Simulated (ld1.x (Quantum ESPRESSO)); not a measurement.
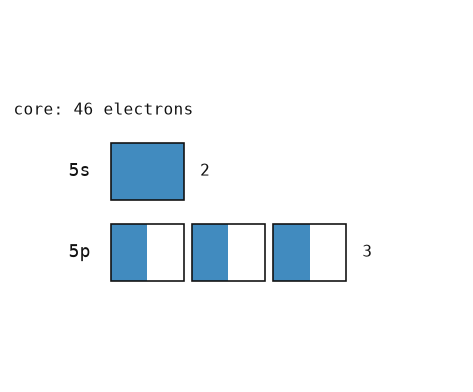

The valence shells of the reference configuration: a box for each of the 2l + 1 orbitals, shaded by the share of the shell that is filled, with the electron count at the right.

**Sb: pseudopotential generation (part 1 of 2)**

- system: antimony (Sb, Z = 51), core [Kr] 4d10, reference valence 5s2 5p3, valence charge 5.
- method: TM potential, PBE, fully relativistic, made with ld1.x (Quantum ESPRESSO) 7.5

## Input
```
 &input
   title='Sb', zed=51., rel=2, dft='PBE', iswitch=3,
   config='[Kr] 4d10 5s2 5p3 5d-2', rel_dist='average',
   nld=5, rlderiv=2.60, eminld=-3.0, emaxld=5.0, deld=0.02
 /
 &inputp
   pseudotype=2, tm=.true., lloc=-1, rcloc=1.60,
   nlcc=.true., new_core_ps=.true.,
   file_pseudopw='Sb.UPF', file_wfcaegen='ae.wfc', file_wfcncgen='nc.wfc', file_beta='beta', file_chi='chi'
 /
3
5S  1  0   2.00   0.00  1.85  1.85  0.0
5P  2  1   3.00   0.00  2.40  2.40  0.0
5D  3  2  -2.00   4.00  2.25  2.25  0.0
 &test
   configts(1)='5s2 5p3'
 /
```

## Input of the test run
```
 &input
   title='Sb', zed=51., rel=2, dft='PBE', iswitch=2,
   config='[Kr] 4d10 5s2 5p3 5d-2', rel_dist='average'
 /
 &test
   file_pseudo='Sb.UPF', nconf=8,
   configts(1)='5s2 5p3',
   configts(2)='5s2 5p2',
   configts(3)='5s2 5p1',
   configts(4)='5s2 5p0',
   configts(5)='5s1 5p0',
   configts(6)='5s0 5p5',
   configts(7)='5s2 5p2.5',
   configts(8)='5s1 5p3'
 /
```

Hardware: 1 CPU thread, shared host.

Launched with:
```bash
ld1.x < Sb.in > Sb.out
```

## The program's output
```
     Program LD1 v.7.5
     --------------------------- All-electron run ----------------------------

     Sb
     dirac relativistic calculation

     atomic number is 51.00
     dft =PBE   lsd =0 sic =0 latt =0  beta=0.20 tr2=1.0E-14
     Exchange-correlation= PBE
                           (   1   4   3   4   0   0   0)
     mesh =1243 r(mesh) =  98.80758 a.u. xmin = -7.00 dx = 0.01250
     1 Ry =  13.60569312 eV, c = 137.03599908

     n l j   nl                  e(Ry)          e(Ha)          e(eV)
     Spin orbit split results
     1 0 0.5 1S 1( 2.00)     -2225.9125     -1112.9563    -30285.0829
     2 0 0.5 2S 1( 2.00)      -338.6110      -169.3055     -4607.0372
     2 1 0.5 2P 1( 2.00)      -316.7719      -158.3860     -4309.9017
     2 1 1.5 2P 1( 4.00)      -298.2637      -149.1319     -4058.0848
     3 0 0.5 3S 1( 2.00)       -66.3886       -33.1943      -903.2624
     3 1 0.5 3P 1( 2.00)       -57.4646       -28.7323      -781.8460
     3 1 1.5 3P 1( 4.00)       -54.0495       -27.0247      -735.3803
     4 0 0.5 4S 1( 2.00)       -10.9296        -5.4648      -148.7051
     4 1 0.5 4P 1( 2.00)        -7.9126        -3.9563      -107.6570
     4 1 1.5 4P 1( 4.00)        -7.2815        -3.6408       -99.0700
     3 2 1.5 3D 1( 4.00)       -38.2981       -19.1491      -521.0728
     3 2 2.5 3D 1( 6.00)       -37.5884       -18.7942      -511.4168
     4 2 1.5 4D 1( 4.00)        -2.5152        -1.2576       -34.2211
     4 2 2.5 4D 1( 6.00)        -2.4238        -1.2119       -32.9780
     5 0 0.5 5S 1( 2.00)        -0.9421        -0.4711       -12.8184
     5 1 0.5 5P 1( 1.00)        -0.3856        -0.1928        -5.2469
     5 1 1.5 5P 1( 2.00)        -0.3410        -0.1705        -4.6392
     Averaged results
     1 0     1S 1( 2.00)     -2225.9125     -1112.9563    -30285.0829
     2 0     2S 1( 2.00)      -338.6110      -169.3055     -4607.0372
     2 1     2P 1( 6.00)      -304.4331      -152.2166     -4142.0238
     3 0     3S 1( 2.00)       -66.3886       -33.1943      -903.2624
     3 1     3P 1( 6.00)       -55.1878       -27.5939      -750.8689
     4 0     4S 1( 2.00)       -10.9296        -5.4648      -148.7051
     4 1     4P 1( 6.00)        -7.4919        -3.7459      -101.9324
     3 2     3D 1(10.00)       -37.8723       -18.9362      -515.2792
     4 2     4D 1(10.00)        -2.4604        -1.2302       -33.4752
     5 0     5S 1( 2.00)        -0.9421        -0.4711       -12.8184
     5 1     5P 1( 3.00)        -0.3559        -0.1779        -4.8418

     final scf error:  2.5E-15 reached in  26 iterations

     Etot =  -12967.001108 Ry,   -6483.500554 Ha, -176425.037803 eV

     Ekin =   13683.704019 Ry,    6841.852009 Ha,  186176.277663 eV
     Encl =  -31487.948944 Ry,  -15743.974472 Ha, -428415.370405 eV
     Eh   =    5178.452823 Ry,    2589.226412 Ha,   70456.439967 eV
     Exc  =    -341.209006 Ry,    -170.604503 Ha,   -4642.385028 eV

     normalization and overlap integrals

     s(1S/1S) =  1.000000  <r> =   0.0284  <r2> =    0.0011  r(max) =   0.0184
     s(2S/2S) =  1.000000  <r> =   0.1222  <r2> =    0.0177  r(max) =   0.1034
     s(2P/2P) =  1.000000  <r> =   0.1033  <r2> =    0.0131  r(max) =   0.0805
     s(2P/2P) =  1.000000  <r> =   0.1087  <r2> =    0.0144  r(max) =   0.0846
     s(3S/3S) =  1.000000  <r> =   0.3302  <r2> =    0.1248  r(max) =   0.2991
     s(3P/3P) =  1.000000  <r> =   0.3208  <r2> =    0.1197  r(max) =   0.2881
     s(3P/3P) =  1.000000  <r> =   0.3321  <r2> =    0.1280  r(max) =   0.2954
     s(4S/4S) =  1.000000  <r> =   0.7908  <r2> =    0.7075  r(max) =   0.7266
     s(4P/4P) =  1.000000  <r> =   0.8325  <r2> =    0.7915  r(max) =   0.7450
     s(4P/4P) =  1.000000  <r> =   0.8617  <r2> =    0.8479  r(max) =   0.7735
     s(3D/3D) =  1.000000  <r> =   0.3033  <r2> =    0.1092  r(max) =   0.2419
     s(3D/3D) =  1.000000  <r> =   0.3069  <r2> =    0.1117  r(max) =   0.2449
     s(4D/4D) =  1.000000  <r> =   1.0227  <r2> =    1.2362  r(max) =   0.8442
     s(4D/4D) =  1.000000  <r> =   1.0360  <r2> =    1.2692  r(max) =   0.8549
     s(5S/5S) =  1.000000  <r> =   2.2274  <r2> =    5.6528  r(max) =   1.9025
     s(5P/5P) =  1.000000  <r> =   2.8244  <r2> =    9.2941  r(max) =   2.2664
     s(5P/5P) =  1.000000  <r> =   2.9664  <r2> =   10.2679  r(max) =   2.3826

     ------------------------ End of All-electron run ------------------------

     --------------------- Generating NC pseudopotential ---------------------

      Generating local potential from pseudized AE potential:
      Matching radius rcloc =   1.6000

      Local pseudo, rcloc= 1.597 Estimated cut-off energy=     9.81 Ry

      Computing core charge for nlcc:

       r > 1.62 : true rho core
      Core charge pseudized with two Bessel functions
      Integrated core pseudo-charge :  14.38

     Fully relativistic calculation: |psi|^2

     Wfc 5S LC norm =  0.99991484 SC norm =  0.00008288 missing  0.00000228

     Wfc 5P LC norm =  0.99994811 SC norm =  0.00005165 missing  0.00000024

     Wfc 5P LC norm =  0.99995309 SC norm =  0.00004212 missing  0.00000478

      Wfc   5S  rcut= 1.856  Using Troullier-Martins method

      Wfc   5P  rcut= 2.383  Using Troullier-Martins method

      Wfc   5P  rcut= 2.383  Using Troullier-Martins method

      Wfc   5D  rcut= 2.266  Using Troullier-Martins method

      Wfc   5D  rcut= 2.266  Using Troullier-Martins method

     ------------------- End of pseudopotential generation -------------------

     --------------------------- All-electron run ----------------------------

     Sb
     dirac relativistic calculation

     atomic number is 51.00
     dft =PBE   lsd =0 sic =0 latt =0  beta=0.20 tr2=1.0E-14
     Exchange-correlation= PBE
                           (   1   4   3   4   0   0   0)
     mesh =1243 r(mesh) =  98.80758 a.u. xmin = -7.00 dx = 0.01250
     1 Ry =  13.60569312 eV, c = 137.03599908

     n l j   nl                  e(Ry)          e(Ha)          e(eV)
     Spin orbit split results
     1 0 0.5 1S 1( 2.00)     -2225.9125     -1112.9563    -30285.0829
     2 0 0.5 2S 1( 2.00)      -338.6110      -169.3055     -4607.0372
     2 1 0.5 2P 1( 2.00)      -316.7719      -158.3860     -4309.9017
     2 1 1.5 2P 1( 4.00)      -298.2637      -149.1319     -4058.0848
     3 0 0.5 3S 1( 2.00)       -66.3886       -33.1943      -903.2624
     3 1 0.5 3P 1( 2.00)       -57.4646       -28.7323      -781.8460
     3 1 1.5 3P 1( 4.00)       -54.0495       -27.0247      -735.3803
     4 0 0.5 4S 1( 2.00)       -10.9296        -5.4648      -148.7051
     4 1 0.5 4P 1( 2.00)        -7.9126        -3.9563      -107.6570
     4 1 1.5 4P 1( 4.00)        -7.2815        -3.6408       -99.0700
     3 2 1.5 3D 1( 4.00)       -38.2981       -19.1491      -521.0728
     3 2 2.5 3D 1( 6.00)       -37.5884       -18.7942      -511.4168
     4 2 1.5 4D 1( 4.00)        -2.5152        -1.2576       -34.2211
     4 2 2.5 4D 1( 6.00)        -2.4238        -1.2119       -32.9780
     5 0 0.5 5S 1( 2.00)        -0.9421        -0.4711       -12.8184
     5 1 0.5 5P 1( 1.00)        -0.3856        -0.1928        -5.2469
     5 1 1.5 5P 1( 2.00)        -0.3410        -0.1705        -4.6392
     Averaged results
     1 0     1S 1( 2.00)     -2225.9125     -1112.9563    -30285.0829
     2 0     2S 1( 2.00)      -338.6110      -169.3055     -4607.0372
     2 1     2P 1( 6.00)      -304.4331      -152.2166     -4142.0238
     3 0     3S 1( 2.00)       -66.3886       -33.1943      -903.2624
     3 1     3P 1( 6.00)       -55.1878       -27.5939      -750.8689
     4 0     4S 1( 2.00)       -10.9296        -5.4648      -148.7051
     4 1     4P 1( 6.00)        -7.4919        -3.7459      -101.9324
     3 2     3D 1(10.00)       -37.8723       -18.9362      -515.2792
     4 2     4D 1(10.00)        -2.4604        -1.2302       -33.4752
     5 0     5S 1( 2.00)        -0.9421        -0.4711       -12.8184
     5 1     5P 1( 3.00)        -0.3559        -0.1779        -4.8418

     final scf error:  2.5E-15 reached in  26 iterations

     Etot =  -12967.001108 Ry,   -6483.500554 Ha, -176425.037803 eV

     Ekin =   13683.704019 Ry,    6841.852009 Ha,  186176.277663 eV
     Encl =  -31487.948944 Ry,  -15743.974472 Ha, -428415.370405 eV
     Eh   =    5178.452823 Ry,    2589.226412 Ha,   70456.439967 eV
     Exc  =    -341.209006 Ry,    -170.604503 Ha,   -4642.385028 eV

     normalization and overlap integrals

     s(1S/1S) =  1.000000  <r> =   0.0284  <r2> =    0.0011  r(max) =   0.0184
     s(2S/2S) =  1.000000  <r> =   0.1222  <r2> =    0.0177  r(max) =   0.1034
     s(2P/2P) =  1.000000  <r> =   0.1033  <r2> =    0.0131  r(max) =   0.0805
     s(2P/2P) =  1.000000  <r> =   0.1087  <r2> =    0.0144  r(max) =   0.0846
     s(3S/3S) =  1.000000  <r> =   0.3302  <r2> =    0.1248  r(max) =   0.2991
     s(3P/3P) =  1.000000  <r> =   0.3208  <r2> =    0.1197  r(max) =   0.2881
     s(3P/3P) =  1.000000  <r> =   0.3321  <r2> =    0.1280  r(max) =   0.2954
     s(4S/4S) =  1.000000  <r> =   0.7908  <r2> =    0.7075  r(max) =   0.7266
     s(4P/4P) =  1.000000  <r> =   0.8325  <r2> =    0.7915  r(max) =   0.7450
     s(4P/4P) =  1.000000  <r> =   0.8617  <r2> =    0.8479  r(max) =   0.7735
     s(3D/3D) =  1.000000  <r> =   0.3033  <r2> =    0.1092  r(max) =   0.2419
     s(3D/3D) =  1.000000  <r> =   0.3069  <r2> =    0.1117  r(max) =   0.2449
     s(4D/4D) =  1.000000  <r> =   1.0227  <r2> =    1.2362  r(max) =   0.8442
     s(4D/4D) =  1.000000  <r> =   1.0360  <r2> =    1.2692  r(max) =   0.8549
     s(5S/5S) =  1.000000  <r> =   2.2274  <r2> =    5.6528  r(max) =   1.9025
     s(5P/5P) =  1.000000  <r> =   2.8244  <r2> =    9.2941  r(max) =   2.2664
     s(5P/5P) =  1.000000  <r> =   2.9664  <r2> =   10.2679  r(max) =   2.3826

     ------------------------ End of All-electron run ------------------------

     Computing logarithmic derivative in   2.58427
     Computing logarithmic derivative in   2.58427
     Computing the partial wave expansion
     R is outside the sphere for l=    0 j= 0.50
     R is outside the sphere for l=    1 j= 0.50
     R is outside the sphere for l=    1 j= 1.50
     R is outside the sphere for l=    2 j= 1.50
     R is outside the sphere for l=    2 j= 2.50

     ---------------------- Testing the pseudopotential ----------------------

     Sb
     dirac relativistic calculation

     atomic number is 51.00   valence charge is  5.00
     dft =PBE   lsd =0 sic =0 latt =0  beta=0.20 tr2=1.0E-14
     mesh =1243 r(mesh) =  98.80758 xmin = -7.00 dx = 0.01250

     n l  j  nl             e AE (Ry)       e PS (Ry)    De AE-PS (Ry)
     1 0 0.5 5S   1( 2.00)       -0.94214       -0.94214        0.00000
     2 1 0.5 5P   1( 1.00)       -0.38564       -0.38564       -0.00000
     2 1 1.5 5P   1( 2.00)       -0.34097       -0.34098        0.00000

     eps = 1.5E-15  iter =  6

     Etot =  -12967.001108 Ry,   -6483.500554 Ha, -176425.037803 eV
     Etotps =   -35.682622 Ry,     -17.841311 Ha,    -485.486799 eV

     Ekin =       3.217959 Ry,       1.608980 Ha,      43.782565 eV
     Encl =     -22.439843 Ry,     -11.219922 Ha,    -305.309623 eV
     Ehrt =       8.563692 Ry,       4.281846 Ha,     116.514960 eV
     Ecxc =     -28.029564 Ry,     -14.014782 Ha,    -381.361646 eV
     (Ecc =     -24.687169 Ry,     -12.343585 Ha,    -335.886046 eV)
     Epseu=       3.005135 Ry,       1.502568 Ha,      40.886945 eV

     ---------------------- End of pseudopotential test ----------------------
```

## Output of the test run (extracts)
```
     ---------------------- Testing the pseudopotential ----------------------

     Sb
     dirac relativistic calculation

     atomic number is 51.00   valence charge is  5.00
     dft =PBE   lsd =0 sic =0 latt =0  beta=0.20 tr2=1.0E-14
     mesh =1243 r(mesh) =  98.80758 xmin = -7.00 dx = 0.01250

     n l  j  nl             e AE (Ry)       e PS (Ry)    De AE-PS (Ry)
     1 0 0.5 5S   1( 2.00)       -0.94214       -0.94214        0.00000
     2 1 0.5 5P   1( 1.00)       -0.38564       -0.38564       -0.00000
     2 1 1.5 5P   1( 2.00)       -0.34097       -0.34098        0.00000

     eps = 2.3E-15  iter =  6

     Etot =  -12967.001108 Ry,   -6483.500554 Ha, -176425.037803 eV
     Etotps =   -35.682622 Ry,     -17.841311 Ha,    -485.486799 eV

     Ekin =       3.217959 Ry,       1.608980 Ha,      43.782565 eV
     Encl =     -22.439843 Ry,     -11.219922 Ha,    -305.309622 eV
     Ehrt =       8.563692 Ry,       4.281846 Ha,     116.514960 eV
     Ecxc =     -28.029564 Ry,     -14.014782 Ha,    -381.361646 eV
     (Ecc =     -24.687169 Ry,     -12.343585 Ha,    -335.886046 eV)
     Epseu=       3.005135 Ry,       1.502567 Ha,      40.886944 eV

     ---------------------- End of pseudopotential test ----------------------

     ---------------------- Testing the pseudopotential ----------------------

     Sb
     dirac relativistic calculation

     atomic number is 51.00   valence charge is  5.00
     dft =PBE   lsd =0 sic =0 latt =0  beta=0.20 tr2=1.0E-14
     mesh =1243 r(mesh) =  98.80758 xmin = -7.00 dx = 0.01250

     n l  j  nl             e AE (Ry)       e PS (Ry)    De AE-PS (Ry)
     1 0 0.5 5S   1( 2.00)       -1.51601       -1.51635        0.00034
     2 1 0.5 5P   1( 0.67)       -0.91870       -0.91897        0.00027
     2 1 1.5 5P   1( 1.33)       -0.86451       -0.86479        0.00028

     eps = 6.7E-15  iter =  7

     Etot =  -12966.388619 Ry,   -6483.194309 Ha, -176416.704460 eV
     Etotps =   -35.070111 Ry,     -17.535055 Ha,    -477.153164 eV
     dEtot_ae =       0.612489 Ry
     dEtot_ps =       0.612511 Ry,   Delta E=      -0.000021 Ry

     Ekin =       2.861528 Ry,       1.430764 Ha,      38.933078 eV
     Encl =     -19.299609 Ry,      -9.649804 Ha,    -262.584555 eV
     Ehrt =       5.969408 Ry,       2.984704 Ha,      81.217939 eV
     Ecxc =     -27.564283 Ry,     -13.782142 Ha,    -375.031178 eV
     (Ecc =     -24.687169 Ry,     -12.343585 Ha,    -335.886046 eV)
     Epseu=       2.962845 Ry,       1.481422 Ha,      40.311553 eV

     ---------------------- End of pseudopotential test ----------------------

     ---------------------- Testing the pseudopotential ----------------------

     Sb
     dirac relativistic calculation

     atomic number is 51.00   valence charge is  5.00
     dft =PBE   lsd =0 sic =0 latt =0  beta=0.20 tr2=1.0E-14
     mesh =1243 r(mesh) =  98.80758 xmin = -7.00 dx = 0.01250

     n l  j  nl             e AE (Ry)       e PS (Ry)    De AE-PS (Ry)
     1 0 0.5 5S   1( 2.00)       -2.16123       -2.16506        0.00383
     2 1 0.5 5P   1( 0.33)       -1.52015       -1.52371        0.00357
     2 1 1.5 5P   1( 0.67)       -1.45581       -1.45951        0.00370

     eps = 1.3E-16  iter =  7

     Etot =  -12965.213480 Ry,   -6482.606740 Ha, -176400.715889 eV
     Etotps =   -33.893455 Ry,     -16.946727 Ha,    -461.143945 eV
     dEtot_ae =       1.787628 Ry
     dEtot_ps =       1.789167 Ry,   Delta E=      -0.001539 Ry

     Ekin =       2.289601 Ry,       1.144801 Ha,      31.151610 eV
     Encl =     -15.569280 Ry,      -7.784640 Ha,    -211.830840 eV
     Ehrt =       3.639930 Ry,       1.819965 Ha,      49.523767 eV
     Ecxc =     -27.013357 Ry,     -13.506679 Ha,    -367.535452 eV
     (Ecc =     -24.687169 Ry,     -12.343585 Ha,    -335.886046 eV)
     Epseu=       2.759651 Ry,       1.379826 Ha,      37.546970 eV

     ---------------------- End of pseudopotential test ----------------------

     ---------------------- Testing the pseudopotential ----------------------

     Sb
     dirac relativistic calculation

     atomic number is 51.00   valence charge is  5.00
     dft =PBE   lsd =0 sic =0 latt =0  beta=0.20 tr2=1.0E-14
     mesh =1243 r(mesh) =  98.80758 xmin = -7.00 dx = 0.01250

     n l  j  nl             e AE (Ry)       e PS (Ry)    De AE-PS (Ry)
     1 0 0.5 5S   1( 2.00)       -2.85875       -2.87470        0.01595  !
     2 1 0.5 5P   1( 0.00)       -2.17287       -2.18889        0.01603  !
     2 1 1.5 5P   1( 0.00)       -2.09782       -2.11475        0.01694  !

     eps = 3.3E-15  iter =  5

     Etot =  -12963.417229 Ry,   -6481.708614 Ha, -176376.276638 eV
     Etotps =   -32.088310 Ry,     -16.044155 Ha,    -436.583700 eV
     dEtot_ae =       3.583880 Ry
     dEtot_ps =       3.594311 Ry,   Delta E=      -0.010432 Ry

     Ekin =       1.504475 Ry,       0.752238 Ha,      20.469426 eV
     Encl =     -11.243401 Ry,      -5.621700 Ha,    -152.974262 eV
     Ehrt =       1.773196 Ry,       0.886598 Ha,      24.125562 eV
     Ecxc =     -26.384860 Ry,     -13.192430 Ha,    -358.984310 eV
     (Ecc =     -24.687169 Ry,     -12.343585 Ha,    -335.886046 eV)
     Epseu=       2.262280 Ry,       1.131140 Ha,      30.779884 eV

     ---------------------- End of pseudopotential test ----------------------

     ---------------------- Testing the pseudopotential ----------------------

     Sb
     dirac relativistic calculation

     atomic number is 51.00   valence charge is  5.00
     dft =PBE   lsd =0 sic =0 latt =0  beta=0.20 tr2=1.0E-14
     mesh =1243 r(mesh) =  98.80758 xmin = -7.00 dx = 0.01250

     n l  j  nl             e AE (Ry)       e PS (Ry)    De AE-PS (Ry)
     1 0 0.5 5S   1( 1.00)       -3.65815       -3.69346        0.03531  !
     2 1 0.5 5P   1( 0.00)       -2.92159       -2.96330        0.04171  !
     2 1 1.5 5P   1( 0.00)       -2.83401       -2.88167        0.04767  !

     eps = 7.4E-15  iter =  4

     Etot =  -12960.161907 Ry,   -6480.080954 Ha, -176331.985732 eV
     Etotps =   -28.807820 Ry,     -14.403910 Ha,    -391.950359 eV
     dEtot_ae =       6.839201 Ry
     dEtot_ps =       6.874802 Ry,   Delta E=      -0.035601 Ry

     Ekin =       0.838267 Ry,       0.419133 Ha,      11.405201 eV
     Encl =      -5.807330 Ry,      -2.903665 Ha,     -79.012745 eV
     Ehrt =       0.459452 Ry,       0.229726 Ha,       6.251167 eV
     Ecxc =     -25.550462 Ry,     -12.775231 Ha,    -347.631747 eV
     (Ecc =     -24.687169 Ry,     -12.343585 Ha,    -335.886046 eV)
     Epseu=       1.252253 Ry,       0.626126 Ha,      17.037766 eV

     ---------------------- End of pseudopotential test ----------------------

     ---------------------- Testing the pseudopotential ----------------------

     Sb
     dirac relativistic calculation

     atomic number is 51.00   valence charge is  5.00
     dft =PBE   lsd =0 sic =0 latt =0  beta=0.20 tr2=1.0E-14
     mesh =1243 r(mesh) =  98.80758 xmin = -7.00 dx = 0.01250

     n l  j  nl             e AE (Ry)       e PS (Ry)    De AE-PS (Ry)
     1 0 0.5 5S   1( 0.00)       -1.05433       -1.05528        0.00095
     2 1 0.5 5P   1( 1.67)       -0.47124       -0.47077       -0.00047
     2 1 1.5 5P   1( 3.33)       -0.42107       -0.42024       -0.00083

     eps = 1.3E-15  iter = 14

     Etot =  -12965.797430 Ry,   -6482.898715 Ha, -176408.660922 eV
     Etotps =   -34.476873 Ry,     -17.238437 Ha,    -469.081755 eV
     dEtot_ae =       1.203679 Ry
     dEtot_ps =       1.205749 Ry,   Delta E=      -0.002070 Ry

     Ekin =       3.755986 Ry,       1.877993 Ha,      51.102789 eV
     Encl =     -21.113821 Ry,     -10.556910 Ha,    -287.268163 eV
     Ehrt =       8.132995 Ry,       4.066497 Ha,     110.655029 eV
     Ecxc =     -27.765042 Ry,     -13.882521 Ha,    -377.762637 eV
     (Ecc =     -24.687169 Ry,     -12.343585 Ha,    -335.886046 eV)
     Epseu=       2.513009 Ry,       1.256504 Ha,      34.191227 eV

     ---------------------- End of pseudopotential test ----------------------
```

(Continued in part 2.) Outcome of the run: generated, with a ghost state.

The run behind this took 1.6 s (wall time) on one thread (processor not recorded).
